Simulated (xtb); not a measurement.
Frequency calculation, with input and output: CH3GaOS

The run: frequency calculation of CH3GaOS. Method and program: GFN1-xTB (xtb 6.7.1 later snapshot).

The geometry was optimised with GFN1-xTB.

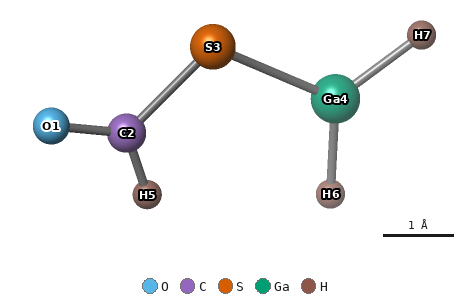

*The structure (ball-and-stick view, seen at a tilt; atoms are numbered from 1 in the order of the input). Sticks mark near contacts.*

Input (start.xyz):
```
7
CH3GaOS
O     -0.69874     2.69621    -0.04060
C     -0.54544     1.51595     0.05300
S      0.89608     0.69879    -0.54343
Ga     0.60180    -1.45327    -0.08998
H     -1.30280     0.85519     0.52285
H     -0.69126    -1.91685     0.61669
H      1.74036    -2.39602    -0.51852
```

File .CHRG:
```
0
```

File .UHF:
```
0
```

File xcontrol:
```
$hess
   sccacc=10
$end
```

Machine: 1 thread of Arm Neoverse V2, 24 GiB of memory available, shared host.

Launch command:
```bash
xtb start.xyz --hess -I xcontrol --gfn1 | tee start.out
```

What the program printed:
```
* xtb version 6.7.1
   ID    Z sym.   atoms
    1    8 O      1
    2    6 C      2
    3   16 S      3
    4   31 Ga     4
    5    1 H      5-7

           -------------------------------------------------
          |                Calculation Setup                |
           -------------------------------------------------

          program call               : xtb start.xyz --hess -I xcontrol --gfn1
          coordinate file            : start.xyz
          omp threads                :                     1

########################################################################
[WARNING] Please study the warnings concerning your input carefully
-1- prog_main_parseArguments: The use of '--gfn1' is discouraged, please use '--gfn 1' next time
########################################################################

           -------------------------------------------------
          |                 G F N 1 - x T B                 |
           -------------------------------------------------

      * Hamiltonian:
        H0-scaling (s, p, d)           1.850000    2.250000    2.000000
        zeta-weighting                 0.000000
      * Dispersion:
        s8                             2.400000
        a1                             0.630000
        a2                             5.000000
        s9                             0.000000
      * Repulsion:
        kExp                           1.500000
        rExp                           1.000000
      * Coulomb:
        alpha                          2.000000
        third order                    atomic
        anisotropic                    false
      * Halogen bond correction:
        rad-scale                      1.300000
        damping                        0.440000

          ...................................................
          :                      SETUP                      :
          :.................................................:
          :  # basis functions                  34          :
          :  # atomic orbitals                  32          :
          :  # shells                           16          :
          :  # electrons                        22          :
          :  # halogen bonds                     0          :
          :  max. iterations                   250          :
          :  Hamiltonian                  GFN1-xTB          :
          :  restarted?                      false          :
          :  GBSA solvation                  false          :
          :  PC potential                    false          :
          :  electronic temp.          300.0000000     K    :
          :  accuracy                    1.0000000          :
          :  -> integral cutoff          0.2500000E+02      :
          :  -> integral neglect         0.1000000E-07      :
          :  -> SCF convergence          0.1000000E-05 Eh   :
          :  -> wf. convergence          0.2000000E-04 e    :
          :  Broyden damping             0.4000000          :
          :  net charge                          0          :
          :  unpaired electrons                  0          :
          ...................................................

 iter      E             dE          RMSdq      gap      omega  full diag
   1    -13.4378482 -0.134378E+02  0.626E+00    5.25       0.0  T
   2    -13.5461855 -0.108337E+00  0.360E+00    4.11       1.0  T
   3    -13.5518457 -0.566022E-02  0.185E+00    4.36       1.0  T
   4    -13.5534993 -0.165351E-02  0.307E-01    4.20       1.0  T
   5    -13.5538190 -0.319788E-03  0.861E-02    4.28       1.0  T
   6    -13.5538747 -0.556306E-04  0.158E-02    4.26       2.4  T
   7    -13.5538766 -0.189818E-05  0.215E-03    4.26      17.6  T
   8    -13.5538766 -0.131643E-07  0.972E-04    4.26      38.9  T
   9    -13.5538766 -0.618033E-08  0.177E-04    4.26     214.1  T
  10    -13.5538766 -0.191120E-09  0.296E-05    4.26    1277.4  T

   *** convergence criteria satisfied after 10 iterations ***

         #    Occupation            Energy/Eh            Energy/eV
      -------------------------------------------------------------
         1        2.0000           -0.8839114             -24.0525
       ...           ...                  ...                  ...
         5        2.0000           -0.5902256             -16.0609
         6        2.0000           -0.5725639             -15.5803
         7        2.0000           -0.5643587             -15.3570
         8        2.0000           -0.4727248             -12.8635
         9        2.0000           -0.4592285             -12.4962
        10        2.0000           -0.4531336             -12.3304
        11        2.0000           -0.4447791             -12.1031 (HOMO)
        12                         -0.2883528              -7.8465 (LUMO)
        13                         -0.1996062              -5.4316
        14                         -0.1979488              -5.3865
        15                         -0.1931426              -5.2557
        16                         -0.1447864              -3.9398
       ...                                ...                  ...
        32                          0.9378767              25.5209
      -------------------------------------------------------------
                  HL-Gap            0.1564263 Eh            4.2566 eV
             Fermi-level           -0.3665660 Eh           -9.9748 eV

 SCC (total)                   0 d,  0 h,  0 min,  0.005 sec
 SCC setup                      ...        0 min,  0.000 sec (  1.161%)
 Dispersion                     ...        0 min,  0.000 sec (  0.556%)
 classical contributions        ...        0 min,  0.000 sec (  0.095%)
 integral evaluation            ...        0 min,  0.001 sec ( 24.125%)
 iterations                     ...        0 min,  0.002 sec ( 36.224%)
 molecular gradient             ...        0 min,  0.002 sec ( 36.178%)
 printout                       ...        0 min,  0.000 sec (  1.478%)

         :::::::::::::::::::::::::::::::::::::::::::::::::::::
         ::                     SUMMARY                     ::
         :::::::::::::::::::::::::::::::::::::::::::::::::::::
         :: total energy             -13.465598596558 Eh    ::
         :: gradient norm              0.000070237011 Eh/a0 ::
         :: HOMO-LUMO gap              4.256577237320 eV    ::
         ::.................................................::
         :: SCC energy               -13.553876591845 Eh    ::
         :: -> electrostatic           0.053065043201 Eh    ::
         :: repulsion energy           0.090391972743 Eh    ::
         :: dispersion energy         -0.002113977456 Eh    ::
         :: halogen bond corr.         0.000000000000 Eh    ::
         :: add. restraining           0.000000000000 Eh    ::
         :: total charge               0.000000000000 e     ::
         :::::::::::::::::::::::::::::::::::::::::::::::::::::

           -------------------------------------------------
          |                Numerical Hessian                |
           -------------------------------------------------
step length          :   0.00500
SCC accuracy         :  10.00000
Hessian scale factor :   1.00000
frozen atoms in %    :   0.00000    0
RMS gradient         :   0.00007
estimated CPU  time      0.00 min

writing file <hessian>, containing the non-mass-weighted Hessian matrix in atomic units (Eₕ/Bohr²).

 projected vibrational frequencies (cm⁻¹)
eigval :       -0.00    -0.00    -0.00     0.00     0.00     0.00
eigval :       82.95   100.12   183.28   349.73   445.78   494.16
eigval :      515.20   717.10   798.13   889.84  1374.20  1791.21
eigval :     1947.31  1988.52  2778.55
           -------------------------------------------------
          |                Property Printout                |
           -------------------------------------------------

    * Orbital Energies and Occupations

         #    Occupation            Energy/Eh            Energy/eV
      -------------------------------------------------------------
         1        2.0000           -0.8839113             -24.0525
         2        2.0000           -0.8001177             -21.7723
         3        2.0000           -0.6558041             -17.8453
         4        2.0000           -0.6128684             -16.6770
         5        2.0000           -0.5902256             -16.0609
         6        2.0000           -0.5725640             -15.5803
         7        2.0000           -0.5643587             -15.3570
         8        2.0000           -0.4727249             -12.8635
         9        2.0000           -0.4592284             -12.4962
        10        2.0000           -0.4531335             -12.3304
        11        2.0000           -0.4447790             -12.1031 (HOMO)
        12                         -0.2883529              -7.8465 (LUMO)
        13                         -0.1996062              -5.4316
        14                         -0.1979489              -5.3865
        15                         -0.1931427              -5.2557
        16                         -0.1447865              -3.9398
        17                         -0.1129727              -3.0741
        18                         -0.0801169              -2.1801
        19                         -0.0769025              -2.0926
        20                         -0.0676330              -1.8404
        21                         -0.0578757              -1.5749
        22                         -0.0465789              -1.2675
       ...                                ...                  ...
        32                          0.9378766              25.5209
      -------------------------------------------------------------
                  HL-Gap            0.1564261 Eh            4.2566 eV
             Fermi-level           -0.3665660 Eh           -9.9748 eV

  Mulliken/CM5 charges         n(s)   n(p)   n(d)
     1     -0.46486 -0.51756   1.718  4.747  0.000
     2      0.43290  0.43837   1.040  2.527  0.000
     3     -0.15631 -0.17809   1.889  4.277 -0.010
     4      0.37996  0.26843   1.251  1.150  0.219
     5      0.01806  0.08136   0.982  0.000  0.000
     6     -0.11008 -0.05185   1.110  0.000  0.000
     7     -0.09967 -0.04066   1.100  0.000  0.000

Wiberg/Mayer (AO) data.
largest (>0.10) Wiberg bond orders for each atom

 ---------------------------------------------------------------------------
     #   Z sym  total        # sym  WBO       # sym  WBO       # sym  WBO
 ---------------------------------------------------------------------------
     1   8      2.055 --     2      1.822     3      0.152
     2   6      3.877 --     1      1.822     3      1.059     5      0.934
     3  16      2.445 --     4      1.113     2      1.059     1      0.152
     4  31      2.978 --     3      1.113     7      0.881     6      0.877
     5   1      1.015 --     2      0.934
     6   1      0.990 --     4      0.877
     7   1      0.990 --     4      0.881
 ---------------------------------------------------------------------------

Topologies differ in total number of bonds
Writing topology from bond orders to xtbtopo.mol

 dipole moment from electron density (au)
     X       Y       Z
  -0.0046  -1.8839   0.2721  total (Debye):    4.838

           -------------------------------------------------
          |               Frequency Printout                |
           -------------------------------------------------
 projected vibrational frequencies (cm⁻¹)
eigval :       -0.00    -0.00    -0.00     0.00     0.00     0.00
eigval :       82.95   100.12   183.28   349.73   445.78   494.16
eigval :      515.20   717.10   798.13   889.84  1374.20  1791.21
eigval :     1947.31  1988.52  2778.55
 reduced masses (amu)
    1:     15.31    2:     17.38    3:     18.11    4:     11.48    5:      6.54    6:      8.79
    7:      2.49    8:      6.65    9:      1.16   10:     16.79   11:      1.19   12:      1.07
   13:     10.45   14:      1.08   15:      4.70   16:      1.60   17:      1.14   18:     11.50
Molecule has the following symmetry elements: (sigma)
It seems to be the Cs point group
   19:      1.02   20:      1.02   21:      1.07
 IR intensities (km·mol⁻¹)
    1:      0.37    2:      0.99    3:      1.36    4:      2.73    5:      2.25    6:      0.13
    7:     25.43    8:      4.28    9:      7.37   10:     54.08   11:     88.20   12:    247.62
   13:     51.65   14:    551.63   15:    112.64   16:      4.18   17:     73.53   18:    720.03
   19:    623.62   20:    397.99   21:    121.24
 Raman intensities (Ä⁴*amu⁻¹)
    1:      0.00    2:      0.00    3:      0.00    4:      0.00    5:      0.00    6:      0.00
    7:      0.00    8:      0.00    9:      0.00   10:      0.00   11:      0.00   12:      0.00
   13:      0.00   14:      0.00   15:      0.00   16:      0.00   17:      0.00   18:      0.00
   19:      0.00   20:      0.00   21:      0.00
 output can be read by thermo (or use thermo option).
 writing <g98.out> molden fake output.
 recommended (thermochemical) frequency scaling factor: 1.0
           -------------------------------------------------
          |             Thermodynamic Functions             |
           -------------------------------------------------

cs  symmetry found (for desy threshold:  0.10E+00) used in thermo

          ...................................................
          :                      SETUP                      :
          :.................................................:
          :  # frequencies                          15      :
          :  # imaginary freq.                       0      :
          :  linear?                             false      :
          :  only rotor calc.                    false      :
          :  symmetry                               cs      :
          :  rotational number                       1      :
          :  scaling factor                  1.0000000      :
          :  rotor cutoff                   50.0000000 cm⁻¹ :
          :  imag. cutoff                  -20.0000000 cm⁻¹ :
          :.................................................:

    mode    ω/cm⁻¹     T·S(HO)/kcal·mol⁻¹    T·S(FR)/kcal·mol⁻¹   T·S(vib)
   ------------------------------------------------------------------------
       1     82.95    -1.13889 ( 88.34%)    -0.90635 ( 11.66%)    -1.11177
       2    100.12    -1.02922 ( 94.14%)    -0.85066 (  5.86%)    -1.01876
       3    183.28    -0.68418 ( 99.45%)    -0.67162 (  0.55%)    -0.68411
   ------------------------------------------------------------------------

   temp. (K)  partition function   enthalpy   heat capacity  entropy
                                   cal/mol     cal/K/mol   cal/K/mol   J/K/mol
 298.15  VIB   24.1                 2141.216     13.158     13.378
         ROT  0.154E+06              888.727      2.981     26.722
         INT  0.372E+07             3029.944     16.139     40.101
         TR   0.468E+26             1481.212      4.968     40.564
         TOT                        4511.1559    21.1066    80.6646   337.5006

       T/K    H(0)-H(T)+PV         H(T)/Eh          T*S/Eh         G(T)/Eh
   ------------------------------------------------------------------------
    298.15    0.718898E-02    0.401224E-01    0.383263E-01    0.179604E-02
   ------------------------------------------------------------------------

         :::::::::::::::::::::::::::::::::::::::::::::::::::::
         ::                  THERMODYNAMIC                  ::
         :::::::::::::::::::::::::::::::::::::::::::::::::::::
         :: total free energy         -13.463802555417 Eh   ::
         ::.................................................::
         :: total energy              -13.465598596563 Eh   ::
         :: zero point energy           0.032933403570 Eh   ::
         :: G(RRHO) w/o ZPVE           -0.031137362424 Eh   ::
         :: G(RRHO) contrib.            0.001796041146 Eh   ::
         :::::::::::::::::::::::::::::::::::::::::::::::::::::

           -------------------------------------------------
          | TOTAL ENERGY              -13.465598596563 Eh   |
          | TOTAL ENTHALPY            -13.425476208444 Eh   |
          | TOTAL FREE ENERGY         -13.463802555417 Eh   |
          | GRADIENT NORM               0.000070309926 Eh/α |
          | HOMO-LUMO GAP               4.256570591030 eV   |
           -------------------------------------------------

------------------------------------------------------------------------
------------------------------------------------------------------------
 total:
 *  cpu-time:     0 d,  0 h,  0 min,  0.141 sec
 * ratio c/w:     1.000 speedup
 SCF:
 *  cpu-time:     0 d,  0 h,  0 min,  0.005 sec
 * ratio c/w:     1.000 speedup
 analytical hessian:
 *  cpu-time:     0 d,  0 h,  0 min,  0.132 sec
 * ratio c/w:     1.000 speedup
```

File vibspectrum:
```
$vibrational spectrum
#  mode     symmetry     wave number   IR intensity    selection rules
#                         cm**(-1)      (km*mol⁻¹)        IR
     1                      -0.00         0.00000          -
     2                      -0.00         0.00000          -
     3                      -0.00         0.00000          -
     4                       0.00         0.00000          -
     5                       0.00         0.00000          -
     6                       0.00         0.00000          -
     7        a             82.95        25.43312         YES
     8        a            100.12         4.28203         YES
     9        a            183.28         7.36810         YES
    10        a            349.73        54.07718         YES
    11        a            445.78        88.19785         YES
    12        a            494.16       247.61805         YES
    13        a            515.20        51.64794         YES
    14        a            717.10       551.63056         YES
    15        a            798.13       112.64446         YES
    16        a            889.84         4.18462         YES
    17        a           1374.20        73.52547         YES
    18        a           1791.21       720.03289         YES
    19        a           1947.31       623.61910         YES
    20        a           1988.52       397.98899         YES
    21        a           2778.55       121.23800         YES
$end
```

Standard error:
```
normal termination of xtb
```

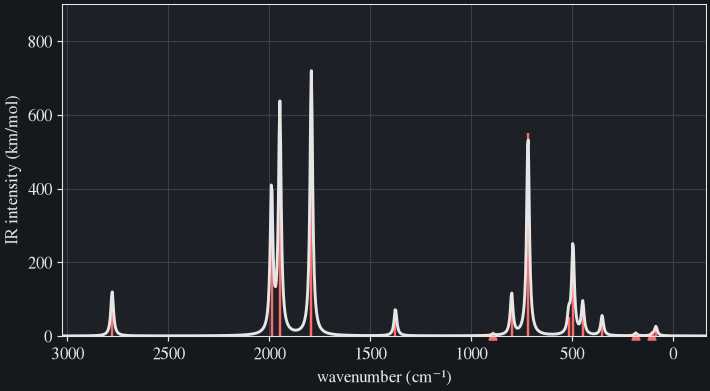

*Harmonic infrared spectrum, unscaled: sticks (degenerate modes added up, dark ones marked on the axis) with a Lorentzian envelope of 16 cm⁻¹ full width, scaled to the tallest stick.*

15 modes from 83 to 2779 cm⁻¹, none imaginary. The strongest line is at 1791 cm⁻¹ (720 km/mol). All modes, in cm⁻¹ (km/mol): 83 (25), 100 (4.3), 183 (7.4), 350 (54), 446 (88), 494 (248), 515 (52), 717 (552), 798 (113), 890 (4.2), 1374 (74), 1791 (720), 1947 (624), 1989 (398), 2779 (121).

Summary:

| quantity | value |
| --- | --- |
| outcome | converged |
| electrons treated | 22 |
| total energy | −13.465599 hartree |
| dispersion energy | −0.002114 hartree |
| basis functions | 34 |
| HOMO | −12.10 eV |
| LUMO | −7.85 eV |
| zero-point energy | 0.032933 hartree |
| dipole moment | 4.84 D |
| wavenumbers, lowest and highest | 83 and 2779 cm⁻¹ |
| peak memory | 0.073 GiB |

Remarks:

Settings chosen away from the usual ones: method = gfn1-xtb; task = frequencies; x = {"hess_scc_accuracy": 10}; geo = {"prev": "A"}. These settings are looser than, or depart from, a standard set-up, so the numbers are not reference values for this system.
